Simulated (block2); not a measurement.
**HCl (hydrogen chloride) at DMRG/STO-3G**

Aim: the vertical ionisation energy of HCl (hydrogen chloride) at DMRG/STO-3G, from 2 runs. 

The calculation is run with block2 0.5.4.

7 further runs of the same task are left out: 7 set aside as unsound or not needed.

### 1 The system as given

HCl: 2 atoms, total charge 0, spin state singlet. SMILES: `Cl`. Geometry: relaxed at PBE0-D4/def2-TZVP.

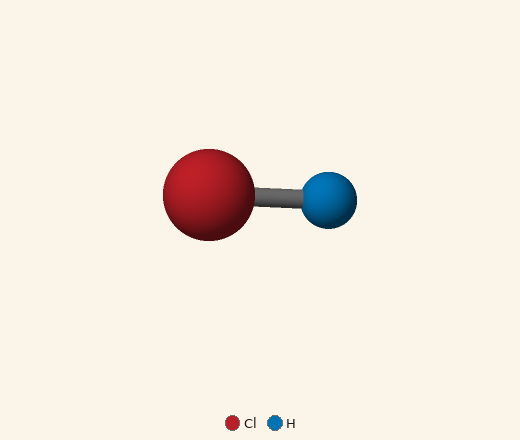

Viewed from a chosen angle; chlorine red, hydrogen blue.

### 2 A single-point energy at DMRG/STO-3G

File block2_dmrg.py:

```python
import numpy as np
from pyscf import cc, dft, gto, mcscf, mp, scf
from pyblock2._pyscf.ao2mo import integrals as itg
from pyblock2.driver.core import DMRGDriver, SymmetryTypes

mol = gto.M(atom=[
    ("Cl", (0.546000, -0.178500, 0.280800)),
    ("H", (-0.546000, 0.178500, -0.280800)),
], basis="sto-3g", verbose=3, max_memory=2000)
print("nao                     : %d" % (mol.nao))
mf = scf.RHF(mol)
mf.conv_tol = 1e-10
mf.max_cycle = 200
mf.kernel()
if not mf.converged:
    mf = mf.newton().run(mf.mo_coeff, mf.mo_occ)
print("reference energy        : %.10f" % (mf.e_tot))
# single-reference ladder for comparison
ref = mf
pt = mp.MP2(ref, frozen=5).run()
mycc = cc.CCSD(ref, frozen=5)
mycc.max_cycle = 150
mycc.kernel()
print(f"E(MP2)                  : {pt.e_tot:.10f}")
if mycc.converged:
    print(f"CCSD total energy       : {mycc.e_tot:.10f}")
    print(f"CCSD(T) total energy    : {mycc.e_tot + mycc.ccsd_t():.10f}")
    print("T1 diagnostic           : %.4f" % (mycc.get_t1_diagnostic()))
# a few density functionals on the same geometry and basis
ks = dft.RKS(mol, xc="tpssh").set(conv_tol=1e-9, verbose=3).run()
if ks.converged:
    print("E(TPSSh)                : %.8f" % (ks.e_tot))
ks = dft.RKS(mol, xc="blyp").set(conv_tol=1e-9, verbose=3).run()
if ks.converged:
    print("E(BLYP)                 : %.8f" % (ks.e_tot))
ks = dft.RKS(mol, xc="revpbe").set(conv_tol=1e-9, verbose=3).run()
if ks.converged:
    print(f"E(revPBE)               : {ks.e_tot:.8f}")
ks = dft.RKS(mol, xc="m062x").set(conv_tol=1e-9, verbose=3).run()
if ks.converged:
    print("E(M06-2X)               : %.8f" % (ks.e_tot))
ks = dft.RKS(mol, xc="b3lyp").set(conv_tol=1e-9, verbose=3).run()
if ks.converged:
    print(f"E(B3LYP)                : {ks.e_tot:.8f}")
# rotate to MP2 natural orbitals
occ_no, mo = mcscf.addons.make_natural_orbitals(mp.MP2(mf, frozen=5).run())
mf.mo_coeff = mo
ncas, n_elec, spin, ecore, h1e, g2e, orb_sym = itg.get_rhf_integrals(mf, ncore=5, ncas=5, pg_symm=False, g2e_symm=1)
dmrg = DMRGDriver(scratch="./tmp", symm_type=SymmetryTypes.SU2, stack_mem=1500 << 20, n_threads=1)
# order the orbitals along the chain
idx = dmrg.orbital_reordering(h1e, g2e, method="gaopt")
print("orbital order:", idx.tolist())
h1e = h1e[np.ix_(idx, idx)]
g2e = g2e[np.ix_(idx, idx, idx, idx)]
orb_sym = np.array(orb_sym)[idx]
dmrg.initialize_system(n_sites=ncas, n_elec=n_elec, spin=spin, orb_sym=orb_sym)
mpo = dmrg.get_qc_mpo(h1e=h1e, g2e=g2e, ecore=ecore, iprint=1)
occs = np.array([1.9] * 4 + [0.1] * 1)[idx]
psi = dmrg.get_random_mps(tag="GS", bond_dim=25, nroots=1, occs=occs)
bond_dims = [25] * 3 + [50] * 3 + [100] * 3
noises = [0.0001] * 3 + [0.0001] * 3 + [1e-05] * 3 + [0]
thrds = [1e-09] * 9
e = dmrg.dmrg(mpo, psi, n_sweeps=15, tol=1e-06, bond_dims=bond_dims, noises=noises, thrds=thrds, iprint=1)
ms, dws, es = dmrg.get_dmrg_results()
print("DW                      : %.3e" % (dws[-1]))
print(f"total energy            : {e:.10f}")
# exact diagonalisation in the same space
ci = mcscf.CASCI(mf, 5, (4, 4))
ci.fix_spin_(ss=0)
ci.fcisolver.conv_tol = 1e-10
ci.fcisolver.max_cycle = 200
ci.kernel()
print(f"FCI energy              : {ci.e_tot:.10f}")
```

Command:

```
$ python block2_dmrg.py
```

The program printed:

```text
nao                     : 10
converged SCF energy = -455.135062187413
reference energy        : -455.1350621874
E(RMP2) = -455.147950364641  E_corr = -0.012888177228193
E(SCS-RMP2) = -455.150528000087  E_corr = -0.0154658126738316
E(CCSD) = -455.1542283691705  E_corr = -0.01916618175771996
E(MP2)                  : -455.1479503646
CCSD total energy       : -455.1542283692
CCSD(T) correction = 1.49788770365364e-19
CCSD(T) total energy    : -455.1542283692
T1 diagnostic           : 0.0043
converged SCF energy = -455.786432698609
E(TPSSh)                : -455.78643270
converged SCF energy = -455.703720172533
E(BLYP)                 : -455.70372017
converged SCF energy = -455.677669570603
E(revPBE)               : -455.67766957
converged SCF energy = -455.777237183061
E(M06-2X)               : -455.77723718
converged SCF energy = -455.757931645932
E(B3LYP)                : -455.75793165
E(RMP2) = -455.147950364641  E_corr = -0.012888177228193
E(SCS-RMP2) = -455.150528000087  E_corr = -0.0154658126738316
orbital order: [4, 3, 2, 1, 0]
integral symmetrize error =  0.0
integral cutoff error =  0.0
mpo terms =        470

Build MPO | Nsites =     5 | Nterms =        470 | Algorithm = FastBIP | Cutoff = 1.00e-20
 Site =     0 /     5 .. Mmpo =    14 DW = 0.00e+00 NNZ =       14 SPT = 0.0000 Tmvc = 0.000 T = 0.001
 Site =     1 /     5 .. Mmpo =    32 DW = 0.00e+00 NNZ =       89 SPT = 0.8013 Tmvc = 0.000 T = 0.001
 Site =     2 /     5 .. Mmpo =    32 DW = 0.00e+00 NNZ =      243 SPT = 0.7627 Tmvc = 0.000 T = 0.001
 Site =     3 /     5 .. Mmpo =    14 DW = 0.00e+00 NNZ =       89 SPT = 0.8013 Tmvc = 0.000 T = 0.001
 Site =     4 /     5 .. Mmpo =     1 DW = 0.00e+00 NNZ =       14 SPT = 0.0000 Tmvc = 0.000 T = 0.000
Ttotal =      0.004 Tmvc-total = 0.001 MPO bond dimension =    32 MaxDW = 0.00e+00
NNZ =          449 SIZE =         1948 SPT = 0.7695

Rank =     0 Ttotal =      0.005 MPO method = FastBipartite bond dimension =      32 NNZ =          449 SIZE =         1948 SPT = 0.7695

Sweep =    0 | Direction =  forward | Bond dimension =   25 | Noise =  1.00e-04 | Dav threshold =  1.00e-09
Time elapsed =      0.016 | E =    -455.1542281811 | DW = 1.23573e-21

Sweep =    1 | Direction = backward | Bond dimension =   25 | Noise =  1.00e-04 | Dav threshold =  1.00e-09
Time elapsed =      0.048 | E =    -455.1542283537 | DE = -1.73e-07 | DW = 1.12916e-21

Sweep =    2 | Direction =  forward | Bond dimension =   25 | Noise =  1.00e-04 | Dav threshold =  1.00e-09
Time elapsed =      0.075 | E =    -455.1542283537 | DE = 0.00e+00 | DW = 3.09813e-23

Sweep =    3 | Direction = backward | Bond dimension =   50 | Noise =  1.00e-04 | Dav threshold =  1.00e-09
Time elapsed =      0.093 | E =    -455.1542283537 | DE = 0.00e+00 | DW = 1.12893e-21

Sweep =    4 | Direction =  forward | Bond dimension =   50 | Noise =  1.00e-04 | Dav threshold =  1.00e-09
Time elapsed =      0.116 | E =    -455.1542283537 | DE = 0.00e+00 | DW = 1.48089e-21

Sweep =    5 | Direction = backward | Bond dimension =   50 | Noise =  1.00e-04 | Dav threshold =  1.00e-09
Time elapsed =      0.145 | E =    -455.1542283537 | DE = 0.00e+00 | DW = 2.33106e-23

Sweep =    6 | Direction =  forward | Bond dimension =  100 | Noise =  1.00e-05 | Dav threshold =  1.00e-09
Time elapsed =      0.169 | E =    -455.1542283537 | DE = 0.00e+00 | DW = 4.74982e-23

Sweep =    7 | Direction = backward | Bond dimension =  100 | Noise =  1.00e-05 | Dav threshold =  1.00e-09
Time elapsed =      0.190 | E =    -455.1542283537 | DE = 0.00e+00 | DW = 2.57786e-25

Sweep =    8 | Direction =  forward | Bond dimension =  100 | Noise =  1.00e-05 | Dav threshold =  1.00e-09
Time elapsed =      0.233 | E =    -455.1542283537 | DE = 3.55e-15 | DW = 4.89810e-23

Sweep =    9 | Direction = backward | Bond dimension =  100 | Noise =  0.00e+00 | Dav threshold =  1.00e-07
Time elapsed =      0.263 | E =    -455.1542283537 | DE = -3.55e-15 | DW = 2.76146e-28

DW                      : 2.761e-28
total energy            : -455.1542283537
CASCI E = -455.154228353840  E(CI) = -17.9924815311012  S^2 = 0.0000000
FCI energy              : -455.1542283538
```

It took 7.8 s on 1 thread of Intel Xeon at 2.50GHz (Skylake/Cascade Lake), shared host; peak memory 0.25 GiB.

### 3 The doublet cation: the energy at DMRG/STO-3G

File mol.xyz:

```xyz
2
ClH
Cl     0.546000    -0.178500     0.280800
H     -0.546000     0.178500    -0.280800
```

File block2_dmrg.py:

```python
import numpy as np
from pyscf import cc, dft, gto, mcscf, mp, scf
from pyblock2._pyscf.ao2mo import integrals as itg
from pyblock2.driver.core import DMRGDriver, SymmetryTypes

geom = "mol.xyz"
mol = gto.M(
    atom=geom,
    basis="sto-3g",
    charge=1,
    spin=1,
    verbose=4,
    max_memory=2000,
)
print("nao: %d" % (mol.nao))
mf = scf.ROHF(mol)
mf.conv_tol = 1e-10
mf.max_cycle = 200
mf.kernel()
if not mf.converged:
    mf = mf.newton().run(mf.mo_coeff, mf.mo_occ)
print(f"E(HF): {mf.e_tot:.10f}")
# MP2, CCSD and CCSD(T) with the same frozen core
ref = scf.UHF(mol).run(mf.make_rdm1(), conv_tol=1e-10)
pt = mp.MP2(ref, frozen=5).run()
mycc = cc.CCSD(ref, frozen=5)
mycc.max_cycle = 150
mycc.kernel()
print(f"MP2 total energy: {pt.e_tot:.10f}")
if mycc.converged:
    print("E(CCSD): %.10f" % (mycc.e_tot))
    print("E(CCSD(T)): %.10f" % (mycc.e_tot + mycc.ccsd_t()))
# a few density functionals on the same geometry and basis
ks = dft.UKS(mol, xc="tpssh").set(conv_tol=1e-9, verbose=3).run(mf.make_rdm1())
if ks.converged:
    print("E(TPSSh): %.8f" % (ks.e_tot))
ks = dft.UKS(mol, xc="blyp").set(conv_tol=1e-9, verbose=3).run(mf.make_rdm1())
if ks.converged:
    print("E(BLYP): %.8f" % (ks.e_tot))
ks = dft.UKS(mol, xc="revpbe").set(conv_tol=1e-9, verbose=3).run(mf.make_rdm1())
if ks.converged:
    print("E(revPBE): %.8f" % (ks.e_tot))
ks = dft.UKS(mol, xc="m062x").set(conv_tol=1e-9, verbose=3).run(mf.make_rdm1())
if ks.converged:
    print("E(M06-2X): %.8f" % (ks.e_tot))
ks = dft.UKS(mol, xc="b3lyp").set(conv_tol=1e-9, verbose=3).run(mf.make_rdm1())
if ks.converged:
    print("E(B3LYP): %.8f" % (ks.e_tot))
# natural orbitals of MP2 give a compact matrix product state
occ_no, mo = mcscf.addons.make_natural_orbitals(mp.MP2(mf.to_uhf(), frozen=5).run())
mf.mo_coeff = mo
ncas, n_elec, spin, ecore, h1e, g2e, orb_sym = itg.get_rhf_integrals(mf, ncore=5, ncas=5, pg_symm=False, g2e_symm=1)
driver = DMRGDriver(scratch="./tmp", symm_type=SymmetryTypes.SU2, stack_mem=1500 << 20, n_threads=1)
# orbital ordering
idx = driver.orbital_reordering(h1e, g2e, method="gaopt")
print("orbital order:", idx.tolist())
h1e = h1e[np.ix_(idx, idx)]
g2e = g2e[np.ix_(idx, idx, idx, idx)]
orb_sym = np.array(orb_sym)[idx]
driver.initialize_system(n_sites=ncas, n_elec=n_elec, spin=spin, orb_sym=orb_sym)
mpo = driver.get_qc_mpo(h1e=h1e, g2e=g2e, ecore=ecore, iprint=0)
occs = np.array([1.8] * 3 + [1.0] * 1 + [0.2] * 1)[idx]
ket = driver.get_random_mps(tag="GS", bond_dim=50, nroots=1, occs=occs)
bond_dims = [50] * 4 + [75] * 3 + [100] * 2
noises = [0.0001] * 4 + [0.0001] * 3 + [1e-05] * 2 + [0]
thrds = [1e-07] * 9
e = driver.dmrg(mpo, ket, n_sweeps=15, tol=1e-06, bond_dims=bond_dims, noises=noises, thrds=thrds, iprint=1)
ms, dws, es = driver.get_dmrg_results()
print("discarded weight: %.3e" % (dws[-1]))
print("final energy: %.10f" % (e))
dm1 = driver.get_1pdm(ket)
print("occupation numbers:", np.round(np.linalg.eigvalsh(dm1)[::-1], 5).tolist())
c_act = mf.mo_coeff[:, 5:10][:, idx]
dm_ao = c_act @ dm1 @ c_act.T + 2 * mf.mo_coeff[:, :5] @ mf.mo_coeff[:, :5].T
print("dipole / D:", np.round(scf.hf.dip_moment(mol, dm_ao, verbose=0), 4).tolist())
print(f"max block entropy: {max(driver.get_bipartite_entanglement(ket)):.4f}")
# exact diagonalisation in the same space
ci = mcscf.CASCI(mf, 5, (4, 3))
ci.fix_spin_(ss=0.75)
ci.fcisolver.conv_tol = 1e-10
ci.fcisolver.max_cycle = 200
ci.kernel()
print(f"exact diagonalisation: {ci.e_tot:.10f}")
```

Command:

```
$ python block2_dmrg.py
```

The program printed:

```text
[INPUT] verbose = 4
[INPUT] num. atoms = 2
[INPUT] num. electrons = 17
[INPUT] charge = 1
[INPUT] spin (= nelec alpha-beta = 2S) = 1
[INPUT] symmetry False subgroup None
[INPUT] Mole.unit = angstrom
[INPUT] Symbol           X                Y                Z      unit          X                Y                Z       unit  Magmom
[INPUT]  1 Cl     0.546000000000  -0.178500000000   0.280800000000 AA    1.031790464013  -0.337316113235   0.530635095778 Bohr   0.0
[INPUT]  2 H     -0.546000000000   0.178500000000  -0.280800000000 AA   -1.031790464013   0.337316113235  -0.530635095778 Bohr   0.0

nuclear repulsion = 7.03477695309743
number of shells = 6
number of NR pGTOs = 30
number of NR cGTOs = 10
basis = sto-3g
ecp = {}
CPU time:         1.20
nao: 10

******** <class 'pyscf.scf.rohf.ROHF'> ********
method = ROHF
initial guess = minao
damping factor = 0
level_shift factor = 0
DIIS = <class 'pyscf.scf.diis.CDIIS'>
diis_start_cycle = 1
diis_space = 8
diis_damp = 0
SCF conv_tol = 1e-10
SCF conv_tol_grad = None
SCF max_cycles = 200
direct_scf = True
direct_scf_tol = 1e-13
chkfile to save SCF result = tmpmhd8l4u_
max_memory 2000 MB (current use 108 MB)
num. doubly occ = 8  num. singly occ = 1
Set gradient conv threshold to 1e-05
init E= -454.687090106877
  HOMO = -0.459413833315058  LUMO = 0.301448956142438  gap/eV = 20.70413
[... 13 lines left out ...]
converged SCF energy = -454.726341061538
[... 49 lines left out ...]
converged SCF energy = -454.72698177973  <S^2> = 0.75212205  2S+1 = 2.0021209
[... 22 lines left out ...]
Init t2, MP2 energy = -0.0107007550689054
[... 10 lines left out ...]
UCCSD converged
[... 1 line left out ...]
MP2 total energy: -454.7376825348
[... 12 lines left out ...]
converged SCF energy = -455.334595551582  <S^2> = 0.75078856  2S+1 = 2.0007884
[... 10 lines left out ...]
converged SCF energy = -455.260644032026  <S^2> = 0.75055685  2S+1 = 2.0005568
[... 10 lines left out ...]
converged SCF energy = -455.228501666793  <S^2> = 0.75060778  2S+1 = 2.0006077
[... 10 lines left out ...]
converged SCF energy = -455.321850549266  <S^2> = 0.75095403  2S+1 = 2.0009538
[... 10 lines left out ...]
converged SCF energy = -455.306307498298  <S^2> = 0.75063907  2S+1 = 2.000639
[... 27 lines left out ...]
Sweep =    5 | Direction = backward | Bond dimension =   75 | Noise =  1.00e-04 | Dav threshold =  1.00e-07
Time elapsed =      0.199 | E =    -454.7429913188 | DE = -3.55e-15 | DW = 1.10455e-23

Sweep =    6 | Direction =  forward | Bond dimension =   75 | Noise =  1.00e-04 | Dav threshold =  1.00e-07
Time elapsed =      0.237 | E =    -454.7429913188 | DE = -1.07e-14 | DW = 1.02192e-20

Sweep =    7 | Direction = backward | Bond dimension =  100 | Noise =  1.00e-05 | Dav threshold =  1.00e-07
Time elapsed =      0.271 | E =    -454.7429913188 | DE = 3.55e-15 | DW = 4.19782e-21

Sweep =    8 | Direction =  forward | Bond dimension =  100 | Noise =  1.00e-05 | Dav threshold =  1.00e-07
Time elapsed =      0.311 | E =    -454.7429913188 | DE = 0.00e+00 | DW = 4.22706e-22

Sweep =    9 | Direction = backward | Bond dimension =  100 | Noise =  0.00e+00 | Dav threshold =  1.00e-07
Time elapsed =      0.349 | E =    -454.7429913188 | DE = 3.55e-15 | DW = 9.77510e-21

discarded weight: 9.775e-21
final energy: -454.7429913188
occupation numbers: [1.99974, 1.99912, 1.97814, 1.0, 0.023]
dipole / D: [0.4279, -0.1398, 0.2202]
max block entropy: 0.1720

******** <class 'pyscf.mcscf.casci.CASCI'> ********
CAS (4e+3e, 5o), ncore = 5, nvir = 0
natorb = False
canonicalization = True
sorting_mo_energy = False
max_memory 2000 MB (current use 272 MB)
******** <class 'pyscf.fci.addons.SpinPenaltyFCISolver'> ********
max. cycles = 200
conv_tol = 1e-10
davidson only = True
linear dependence = 1e-12
level shift = 0.001
max iter space = 12
max_memory 2000 MB
nroots = 1
pspace_size = 400
spin = None
Density matrix diagonal elements [1.9997391  1.99901613 1.97790755 1.         0.02333722]
CASCI converged
CASCI E = -454.742992930249  E(CI) = -17.5790983590963  S^2 = 0.7500000
exact diagonalisation: -454.7429929302
```

It took 11 s on 1 thread of Intel Xeon at 2.50GHz (Skylake/Cascade Lake), shared host; peak memory 0.26 GiB.

### 4 What came out

Level: DMRG/STO-3G, 5 core orbitals frozen.

| quantity | value |
| --- | --- |
| run 1, DMRG/STO-3G: total energy | -455.15423 Eh |
| run 1, DMRG/STO-3G: T1 diagnostic of the CCSD step | 0.004 |
| doublet cation: total energy | -454.74299 Eh |
| vertical ionisation energy (to the doublet cation) | 11.190 eV |

What this shows: Removing an electron at fixed nuclei costs 11.19 eV (258 kcal/mol). In a minimal basis such a difference can be off by several eV, whatever the method.
